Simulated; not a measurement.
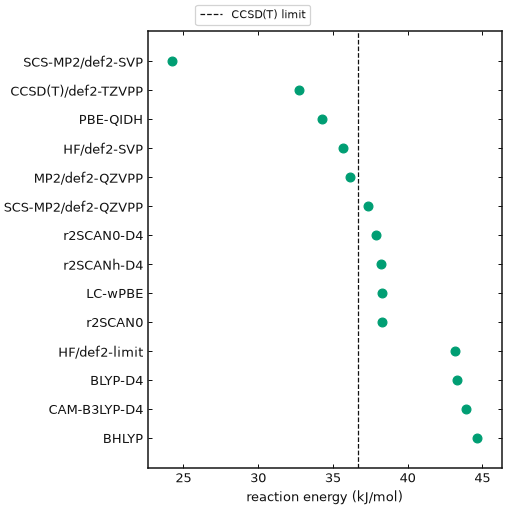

Electronic reaction energy of CH₅NSSi (N[SiH]1CS1) + GeSiH₅OF ([OH][GeH]([F])[SiH3]) → CH₆SSi₂ ([SiH3][SiH]1CS1) + GeNH₄OF ([NH2][GeH]([OH])[F]) (SMILES in brackets) at several levels (functionals in def2-TZVPP unless a basis is named), isolated molecules at PBE0-D4 triple-zeta geometries, minima by their frequencies, no zero-point or thermal terms. The line is frozen-core CCSD(T) at the basis limit (MP2 extrapolated from triple and quadruple zeta, plus CCSD(T) less MP2 in a smaller set). PBE-QIDH holds a correlation term that converges slowly with the basis, so part of the distance to the limit is basis error. No dispersion term is added to PBE-QIDH, LC-wPBE, r2SCAN0 and BHLYP. The distance of SCS-MP2/def2-SVP, CCSD(T)/def2-TZVPP, HF/def2-SVP, MP2/def2-QZVPP and SCS-MP2/def2-QZVPP to the limit includes basis error.

**What do zero-point energy and temperature add?**

Zero-point change 0.1 kJ/mol; at 298.15 K and 1 bar the CCSD(T) limit plus thermal terms gives an enthalpy of reaction of 36.3 and a free energy of 37.6 kJ/mol (harmonic PBE0-D4 modes, ideal gas).

**What range do the values span, the line included?**

From 24.2 kJ/mol (SCS-MP2/def2-SVP) to 44.6 kJ/mol (BHLYP).

Note: no scalar relativity up to krypton; outer-core shells are correlated without core-valence functions, which makes the correlated values less sure.
